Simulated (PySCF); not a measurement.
# C3H6SSi (SMILES C=C1[SiH2]CS1) at 6 levels

Wanted: a comparison of 6 runs (HF/3-21G, HF/def2-SVP, B3LYP/6-31G*, PBE0/def2-SVP, TPSS/6-311G**, TPSS/6-311+G**) of C3H6SSi. 

Program for the calculation: PySCF 2.14.0.

**1. Starting point**

C3H6SSi has 11 atoms, charge 0, and is taken as a singlet. SMILES: `C=C1[SiH2]CS1`. Geometry: relaxed at GFN2-xTB.

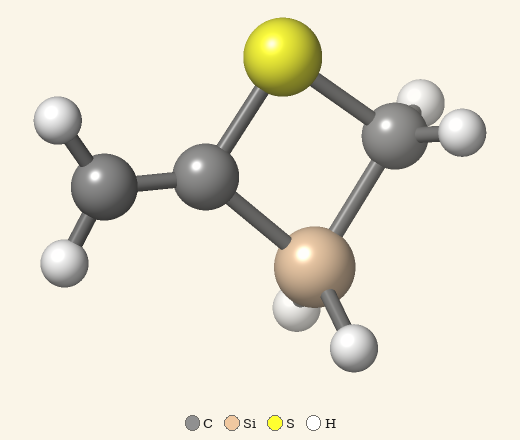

Viewed from a chosen angle; carbon grey, silicon light orange, sulfur yellow, hydrogen white.

**2. Energy and gradient at HF/3-21G (run 1)**

File calc.py:

```python
from pyscf import gto

mol = gto.M(
    atom=[
    ('C', (-0.562690, 1.439100, 1.506760)),
    ('C', (-0.249130, 0.669630, 0.474640)),
    ('Si', (0.359330, -1.101790, 0.205440)),
    ('C', (0.274700, -0.563110, -1.635700)),
    ('S', (-0.312840, 1.134150, -1.241770)),
    ('H', (-0.897540, 2.456780, 1.388570)),
    ('H', (-0.491390, 1.063400, 2.513590)),
    ('H', (1.717230, -1.370640, 0.673220)),
    ('H', (-0.598220, -2.149310, 0.552880)),
    ('H', (1.216110, -0.509910, -2.175780)),
    ('H', (-0.455550, -1.068300, -2.261870)),
],
    max_memory=1860,
    basis='3-21g',
    verbose=3,
)

hf = mol.RHF()
hf.conv_tol = 1e-10
hf.kernel()
if not hf.converged:
    hf = hf.newton().run(hf.mo_coeff, hf.mo_occ)

etot = hf.e_tot
print('E = %.10f Eh' % etot)
grad = hf.nuc_grad_method().kernel()
dip = hf.dip_moment()
pop, q = hf.mulliken_pop()
```

Started as:

```console
$ OMP_NUM_THREADS=1 python calc.py
```

What it wrote:

```text
converged SCF energy = -799.363786340322
E = -799.3637863403 Eh
--------------- RHF gradients ---------------
         x                y                z
0 C    -0.0040657906     0.0108231817     0.0087332692
1 C     0.0071529452    -0.0131740328    -0.0509173689
2 Si     0.0020524645    -0.0074215030     0.0081550266
3 C    -0.0097854223     0.0250339349     0.0262270174
4 S     0.0093861495    -0.0320893256     0.0245887785
5 H    -0.0007438522     0.0023437517    -0.0007471764
6 H     0.0004900811    -0.0018273939     0.0016874411
7 H    -0.0068199969     0.0047208567    -0.0051246307
8 H     0.0030557292     0.0080266530    -0.0046153253
9 H     0.0032984127     0.0029930428    -0.0038275043
10 H    -0.0040207203     0.0005708345    -0.0041595272
----------------------------------------------
Dipole moment(X, Y, Z, Debye):  0.59298, -1.95725,  1.11782
 ** Mulliken pop  **
pop of  0 C 1s            1.98716
pop of  0 C 2s            0.39606
pop of  0 C 3s            0.96608
pop of  0 C 2px           0.42628
pop of  0 C 2py           0.56834
pop of  0 C 2pz           0.59645
pop of  0 C 3px           0.57905
pop of  0 C 3py           0.48358
pop of  0 C 3pz           0.39410
pop of  1 C 1s            1.98883
pop of  1 C 2s            0.36471
pop of  1 C 3s            1.08571
pop of  1 C 2px           0.43176
pop of  1 C 2py           0.55041
pop of  1 C 2pz           0.52775
pop of  1 C 3px           0.64108
pop of  1 C 3py           0.70752
pop of  1 C 3pz           0.53950
pop of  2 Si 1s           1.99857
pop of  2 Si 2s           1.97288
pop of  2 Si 3s           0.69229
pop of  2 Si 4s           0.34311
pop of  2 Si 2px          1.95789
pop of  2 Si 2py          1.95503
pop of  2 Si 2pz          1.95433
pop of  2 Si 3px          0.54760
pop of  2 Si 3py          0.49377
pop of  2 Si 3pz          0.44176
pop of  2 Si 4px          0.15399
pop of  2 Si 4py          0.05765
pop of  2 Si 4pz          0.07957
pop of  3 C 1s            1.98845
pop of  3 C 2s            0.32713
pop of  3 C 3s            1.28488
pop of  3 C 2px           0.54772
pop of  3 C 2py           0.43451
pop of  3 C 2pz           0.56388
pop of  3 C 3px           0.64803
pop of  3 C 3py           0.58730
pop of  3 C 3pz           0.75028
pop of  4 S 1s            1.99866
pop of  4 S 2s            1.96352
pop of  4 S 3s            0.99896
pop of  4 S 4s            0.86176
pop of  4 S 2px           1.96841
pop of  4 S 2py           1.96081
pop of  4 S 2pz           1.95787
pop of  4 S 3px           0.96259
pop of  4 S 3py           0.75200
pop of  4 S 3pz           0.67139
pop of  4 S 4px           0.87435
pop of  4 S 4py           0.39284
pop of  4 S 4pz           0.19468
pop of  5 H 1s            0.47239
pop of  5 H 2s            0.30124
pop of  6 H 1s            0.47411
pop of  6 H 2s            0.31010
pop of  7 H 1s            0.43451
pop of  7 H 2s            0.76145
pop of  8 H 1s            0.43452
pop of  8 H 2s            0.76154
pop of  9 H 1s            0.45905
pop of  9 H 2s            0.27964
pop of  10 H 1s           0.45909
pop of  10 H 2s           0.27953
 ** Mulliken atomic charges  **
charge of    0C =     -0.39711
charge of    1C =     -0.83727
charge of    2Si =      1.35156
charge of    3C =     -1.13217
charge of    4S =      0.44215
charge of    5H =      0.22638
charge of    6H =      0.21579
charge of    7H =     -0.19597
charge of    8H =     -0.19606
charge of    9H =      0.26132
charge of   10H =      0.26138
```

Wall time 3.3 s (1 thread of Intel Xeon at 2.70GHz, shared host); peak memory 0.14 GiB.

**3. Energy and gradient at HF/def2-SVP (run 2)**

File input.py:

```python
from pyscf import gto, scf

mol = gto.Mole()
mol.atom = '''
C   -0.562690   1.439100   1.506760
C   -0.249130   0.669630   0.474640
Si   0.359330  -1.101790   0.205440
C    0.274700  -0.563110  -1.635700
S   -0.312840   1.134150  -1.241770
H   -0.897540   2.456780   1.388570
H   -0.491390   1.063400   2.513590
H    1.717230  -1.370640   0.673220
H   -0.598220  -2.149310   0.552880
H    1.216110  -0.509910  -2.175780
H   -0.455550  -1.068300  -2.261870
'''
mol.verbose = 4
mol.max_memory = 1860
mol.basis = 'def2-svp'
mol.build()

mf = scf.RHF(mol)
mf.conv_tol = 1e-10
mf.kernel()
if not mf.converged:
    mf = mf.newton().run(mf.mo_coeff, mf.mo_occ)

e_tot = mf.e_tot
print(f'total energy: {e_tot:.8f} hartree')
grad = mf.nuc_grad_method().kernel()
mf.analyze()
```

Started as:

```console
$ OMP_NUM_THREADS=1 python input.py
```

What it wrote:

```text
PySCF version 2.14.0

[... 86 lines left out ...]
Two-electron Energy =                  572.080082823831503
[... 11 lines left out ...]
MO #8   energy= -6.63609841051318  occ= 2
[... 9 lines left out ...]
MO #18  energy= -0.672580916961168 occ= 2
[... 9 lines left out ...]
MO #28  energy= 0.114356222623748  occ= 0
[... 9 lines left out ...]
MO #38  energy= 0.30721601051692   occ= 0
[... 9 lines left out ...]
MO #48  energy= 0.695764746358714  occ= 0
[... 9 lines left out ...]
MO #58  energy= 0.905456352783871  occ= 0
[... 9 lines left out ...]
MO #68  energy= 1.13093907620496   occ= 0
[... 9 lines left out ...]
MO #78  energy= 1.63675314250694   occ= 0
[... 9 lines left out ...]
MO #88  energy= 2.08930383624447   occ= 0
[... 9 lines left out ...]
MO #98  energy= 2.55582300343081   occ= 0
[... 9 lines left out ...]
MO #108 energy= 3.49008750587174   occ= 0
[... 83 lines left out ...]
pop of  5 H 2py           0.00180
pop of  5 H 2pz           0.00012
pop of  6 H 1s            0.89454
pop of  6 H 2s            0.00959
pop of  6 H 2px           0.00023
pop of  6 H 2py           0.00032
pop of  6 H 2pz           0.00175
pop of  7 H 1s            1.12573
pop of  7 H 2s            0.00316
pop of  7 H 2px           0.00462
pop of  7 H 2py           0.00022
pop of  7 H 2pz           0.00058
pop of  8 H 1s            1.12572
pop of  8 H 2s            0.00316
pop of  8 H 2px           0.00248
pop of  8 H 2py           0.00259
pop of  8 H 2pz           0.00035
pop of  9 H 1s            0.88679
pop of  9 H 2s            0.00859
pop of  9 H 2px           0.00126
pop of  9 H 2py           0.00006
pop of  9 H 2pz           0.00056
pop of  10 H 1s           0.88677
pop of  10 H 2s           0.00859
pop of  10 H 2px          0.00079
pop of  10 H 2py          0.00039
pop of  10 H 2pz          0.00071
 ** Mulliken atomic charges  **
charge of    0C =     -0.21025
charge of    1C =     -0.29022
charge of    2Si =      0.77829
charge of    3C =     -0.44837
charge of    4S =      0.04450
charge of    5H =      0.09560
charge of    6H =      0.09357
charge of    7H =     -0.13431
charge of    8H =     -0.13429
charge of    9H =      0.10273
charge of   10H =      0.10275
Dipole moment(X, Y, Z, Debye):  0.56478, -1.80966,  0.72324
```

Run time: 12 s. Hardware: 1 thread of Intel Xeon at 2.70GHz, shared host; peak memory 0.25 GiB.

Run 3 isn't shown in full; the table further down has it.

**4. Energy and forces at PBE0/def2-SVP (run 4)**

File input.py:

```python
import pyscf.grad
from pyscf import gto, dft

molecule = gto.Mole()
molecule.atom = '''
C   -0.562690   1.439100   1.506760
C   -0.249130   0.669630   0.474640
Si   0.359330  -1.101790   0.205440
C    0.274700  -0.563110  -1.635700
S   -0.312840   1.134150  -1.241770
H   -0.897540   2.456780   1.388570
H   -0.491390   1.063400   2.513590
H    1.717230  -1.370640   0.673220
H   -0.598220  -2.149310   0.552880
H    1.216110  -0.509910  -2.175780
H   -0.455550  -1.068300  -2.261870
'''
molecule.spin = 0
molecule.max_memory = 1860
molecule.basis = 'def2-svp'
molecule.verbose = 4
molecule.build()

calc0 = dft.RKS(molecule, xc='pbe0')
calc0.grids.level = 5
calc0.conv_tol = 1e-10
calc0.kernel()
if not calc0.converged:
    calc0 = calc0.newton().run(calc0.mo_coeff, calc0.mo_occ)

e_final = calc0.e_tot
print(f'total energy: {e_final:.8f} hartree')
grad = calc0.Gradients().kernel()
dip = calc0.dip_moment()
pop, q = calc0.mulliken_pop()
```

Started as:

```console
$ OMP_NUM_THREADS=1 python input.py
```

What it wrote:

```text
PySCF version 2.14.0

[... 80 lines left out ...]
converged SCF energy = -804.865431704859
total energy: -804.86543170 hartree
[... 12 lines left out ...]
Dipole moment(X, Y, Z, Debye):  0.50817, -1.57723,  0.32939
[... 81 lines left out ...]
pop of  5 H 2px           0.00637
pop of  5 H 2py           0.01463
pop of  5 H 2pz           0.00449
pop of  6 H 1s            0.74407
pop of  6 H 2s            0.18383
pop of  6 H 2px           0.00571
pop of  6 H 2py           0.00588
pop of  6 H 2pz           0.01416
pop of  7 H 1s            0.74087
pop of  7 H 2s            0.30671
pop of  7 H 2px           0.00773
pop of  7 H 2py           0.00125
pop of  7 H 2pz           0.00178
pop of  8 H 1s            0.74088
pop of  8 H 2s            0.30677
pop of  8 H 2px           0.00441
pop of  8 H 2py           0.00493
pop of  8 H 2pz           0.00142
pop of  9 H 1s            0.72883
pop of  9 H 2s            0.14048
pop of  9 H 2px           0.01281
pop of  9 H 2py           0.00392
pop of  9 H 2pz           0.00739
pop of  10 H 1s           0.72887
pop of  10 H 2s           0.14040
pop of  10 H 2px          0.00965
pop of  10 H 2py          0.00629
pop of  10 H 2pz          0.00819
 ** Mulliken atomic charges  **
charge of    0C =     -0.06131
charge of    1C =     -0.33166
charge of    2Si =      0.57430
charge of    3C =     -0.35635
charge of    4S =     -0.01443
charge of    5H =      0.04668
charge of    6H =      0.04635
charge of    7H =     -0.05833
charge of    8H =     -0.05841
charge of    9H =      0.10656
charge of   10H =      0.10660
```

Wall time 52 s (1 thread of Intel Xeon at 2.70GHz, shared host); peak memory 1.1 GiB.

Run 5 isn't shown in full; the table further down has it.

**5. Energy and forces at TPSS/6-311+G(d,p) (run 6)**

File calc.py:

```python
import pyscf.grad
from pyscf import gto, dft

molecule = gto.Mole()
molecule.atom = '''
C   -0.562690   1.439100   1.506760
C   -0.249130   0.669630   0.474640
Si   0.359330  -1.101790   0.205440
C    0.274700  -0.563110  -1.635700
S   -0.312840   1.134150  -1.241770
H   -0.897540   2.456780   1.388570
H   -0.491390   1.063400   2.513590
H    1.717230  -1.370640   0.673220
H   -0.598220  -2.149310   0.552880
H    1.216110  -0.509910  -2.175780
H   -0.455550  -1.068300  -2.261870
'''
molecule.charge = 0
molecule.basis = '6-311+g**'
molecule.max_memory = 1860
molecule.verbose = 4
molecule.build()

calc0 = dft.RKS(molecule)
calc0.xc = 'tpss'
calc0.grids.level = 5
calc0.conv_tol = 1e-10
calc0.kernel()
if not calc0.converged:
    calc0 = calc0.newton().run(calc0.mo_coeff, calc0.mo_occ)

e_tot = calc0.e_tot
print('Final energy', e_tot)
grad = calc0.Gradients().kernel()
calc0.analyze()
```

Started as:

```console
$ OMP_NUM_THREADS=1 python calc.py
```

What it wrote:

```text
PySCF version 2.14.0

[... 101 lines left out ...]
One-electron Energy =                -1647.338095426325481
[... 16 lines left out ...]
MO #12  energy= -3.49525745158731  occ= 2
[... 14 lines left out ...]
MO #27  energy= -0.189378782194794 occ= 2
[... 14 lines left out ...]
MO #42  energy= 0.0902617326276423 occ= 0
[... 14 lines left out ...]
MO #57  energy= 0.23052989756532   occ= 0
[... 14 lines left out ...]
MO #72  energy= 0.51894471000402   occ= 0
[... 14 lines left out ...]
MO #87  energy= 0.822186041050026  occ= 0
[... 14 lines left out ...]
MO #102 energy= 1.3454200290306    occ= 0
[... 14 lines left out ...]
MO #117 energy= 1.74685908790692   occ= 0
[... 14 lines left out ...]
MO #132 energy= 2.50384734138325   occ= 0
[... 14 lines left out ...]
MO #147 energy= 3.71961438243114   occ= 0
[... 14 lines left out ...]
MO #162 energy= 189.033161890182   occ= 0
[... 137 lines left out ...]
pop of  6 H 2px           0.00041
pop of  6 H 2py           0.00017
pop of  6 H 2pz           0.00071
pop of  7 H 1s            1.08006
pop of  7 H 2s            0.00467
pop of  7 H 3s            0.00063
pop of  7 H 2px           0.00361
pop of  7 H 2py           0.00016
pop of  7 H 2pz           0.00046
pop of  8 H 1s            1.08007
pop of  8 H 2s            0.00467
pop of  8 H 3s            0.00063
pop of  8 H 2px           0.00197
pop of  8 H 2py           0.00198
pop of  8 H 2pz           0.00027
pop of  9 H 1s            0.86526
pop of  9 H 2s            0.00584
pop of  9 H 3s            0.00324
pop of  9 H 2px           0.00049
pop of  9 H 2py           0.00021
pop of  9 H 2pz           0.00028
pop of  10 H 1s           0.86523
pop of  10 H 2s           0.00584
pop of  10 H 3s           0.00325
pop of  10 H 2px          0.00038
pop of  10 H 2py          0.00027
pop of  10 H 2pz          0.00033
 ** Mulliken atomic charges  **
charge of    0C =     -0.27431
charge of    1C =     -0.27949
charge of    2Si =      0.62652
charge of    3C =     -0.48027
charge of    4S =      0.10234
charge of    5H =      0.11615
charge of    6H =      0.11887
charge of    7H =     -0.08959
charge of    8H =     -0.08960
charge of    9H =      0.12469
charge of   10H =      0.12470
Dipole moment(X, Y, Z, Debye):  0.54208, -1.67423,  0.29937
```

It took 2.7 min on 1 thread of Intel Xeon at 2.70GHz, shared host; peak memory 2 GiB.

**6. All runs side by side**

```csv
run,level,integration grid,energy (Eh),dipole moment (D),HOMO energy (eV),LUMO energy (eV),wall time
1,HF/3-21G,–,-799.363786,2.33,-8.49,3.04,3.3 s
2,HF/def2-SVP,–,-803.212303,2.03,-8.43,3.11,12 s
3,B3LYP/6-31G* (spherical functions),5,-805.565768,1.77,-5.70,-0.58,55 s
4,PBE0/def2-SVP,5,-804.865432,1.69,-6.06,-0.32,52 s
5,TPSS/6-311G**,5,-805.692284,1.77,-5.12,-1.33,2 min
6,TPSS/6-311+G**,5,-805.694742,1.79,-5.15,-1.46,2.7 min
```

**7. Results**

| quantity | value |
| --- | --- |
| run 6: total energy | -805.69474 Eh |
| run 6: dipole moment | 1.79 D |
| run 6: HOMO energy | -5.15 eV |
| run 6: LUMO energy | -1.46 eV |
| run 6: HOMO–LUMO gap | 3.70 eV |
| run 6: largest force on an atom | 1.404 eV/Å |

What this shows: The dipole moment (its size) runs from 1.69 D (PBE0/def2-SVP) to 2.33 D (HF/3-21G). The two ends differ in method and basis. The HOMO–LUMO gap runs from 3.70 eV (TPSS/6-311+G**) to 11.54 eV (HF/def2-SVP). Totals of different functionals can't be ranked against each other. All runs together took 6.7 min, the longest 2.7 min.
